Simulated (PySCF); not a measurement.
# C₅H₄F₂N₂O (SMILES FC(F)Oc1ccnnc1): what the fields show

| atom | x (Å) | y (Å) | z (Å) |
| --- | --- | --- | --- |
| F | 2.8148 | -0.4935 | 0.1388 |
| C | 2.1912 | 0.5002 | -0.5376 |
| F | 3.0626 | 1.5093 | -0.6189 |
| O | 1.1036 | 0.9583 | 0.1285 |
| C | -0.0433 | 0.2017 | 0.1429 |
| C | -1.1942 | 0.7933 | 0.6439 |
| C | -2.3448 | 0.0140 | 0.6427 |
| N | -2.3693 | -1.2265 | 0.1910 |
| N | -1.2905 | -1.7780 | -0.2593 |
| C | -0.1466 | -1.1228 | -0.2928 |
| H | 1.9810 | 0.1280 | -1.5591 |
| H | -1.1762 | 1.8069 | 1.0089 |
| H | -3.2845 | 0.3973 | 1.0125 |
| H | 0.6955 | -1.6887 | -0.6636 |

Geometry: GFN2-xTB, NEB image 0 of 0 to 8.

Level of theory: PySCF, PBE0/pcSseg-1, SCF density, gas phase, non-relativistic.

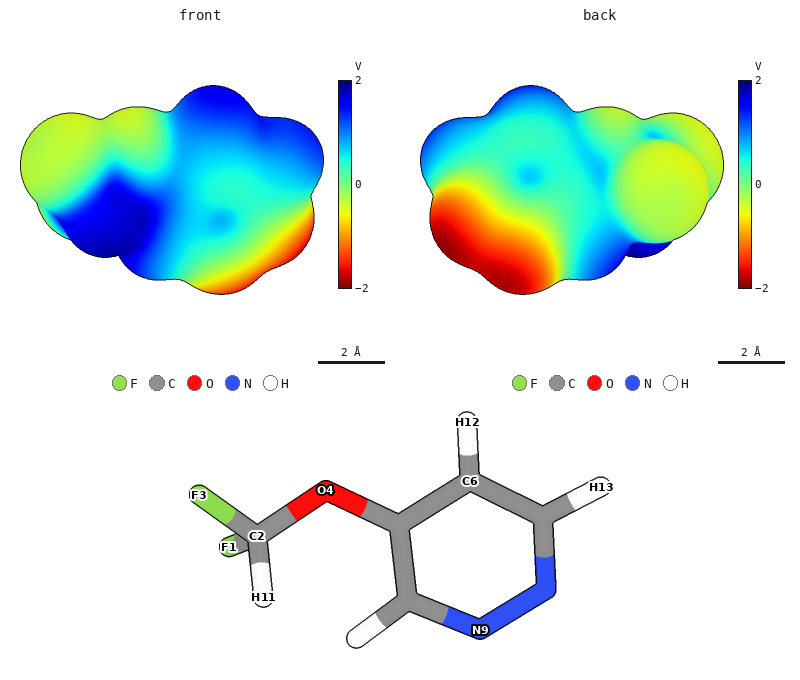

Figure 1. The electrostatic potential painted on the density surface at 0.002 e/bohr³, seen from the front and from behind; red is negative and blue positive. The bare structure is drawn below in the same view.

Question: Where is the surface potential most negative and most positive?

Answer: The most negative region (about −1.9 V, or −44 kcal/mol for a unit charge) lies over N8, the most positive (about +1.8 V, or +42 kcal/mol for a unit charge) over H11 and H14. N8 is a likely acceptor of a hydrogen bond.

Question: What dipole moment does the calculation give?

Answer: Its dipole moment is 2.57 D.

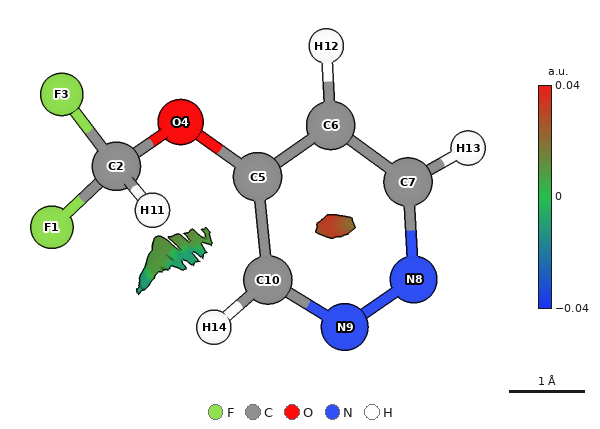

Figure 2. Non-covalent interaction (NCI) plot: the surface where the reduced density gradient is 0.5, for densities under 0.05 a.u., coloured by sign(λ₂)ρ; seen at a tilt.

Question: Identify the weak interactions.

Answer: Near H14, C2 and H11: mostly steric crowding (olive to red); inside the ring or cage of C5, C6, C7, N8, N9 and C10: steric crowding (red).

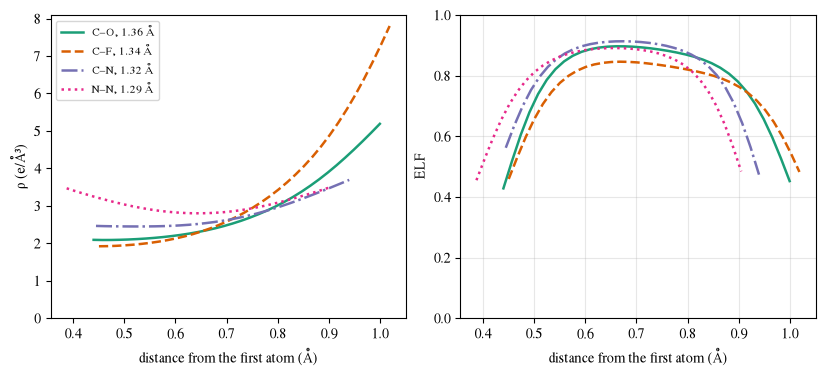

Figure 3. Total electron density and electron localisation function along straight lines between neighbouring atoms. The curves leave out the atomic cores.

Question: What kind of bonding do the profiles show?

Answer: C–O (1.36 Å): ρ is about 2.4 e/Å³ halfway, with its minimum of 2.1 e/Å³ about 0.5 Å from C; the ELF peaks at about 0.90 between the atoms: a shared but strongly polarised pair.
C–F (1.34 Å): the density is about 2.4 e/Å³ at the midpoint; the ELF peaks at about 0.85 between the atoms (a shared but strongly polarised pair).
C–N (1.32 Å): ρ at the midpoint is about 2.5 e/Å³; the ELF peaks at about 0.90 between the atoms (a covalent bond).
N–N (1.29 Å): the density is about 2.8 e/Å³ at the midpoint; the ELF peaks at about 0.90 between the atoms (a covalent bond).

The PBE0/pcSseg-1 NMR shielding run behind this (14 atoms in its input) took 58 s of wall time on one thread of Intel Xeon Platinum 8488C, with a peak memory of 0.84 GiB. The host was shared with other jobs.
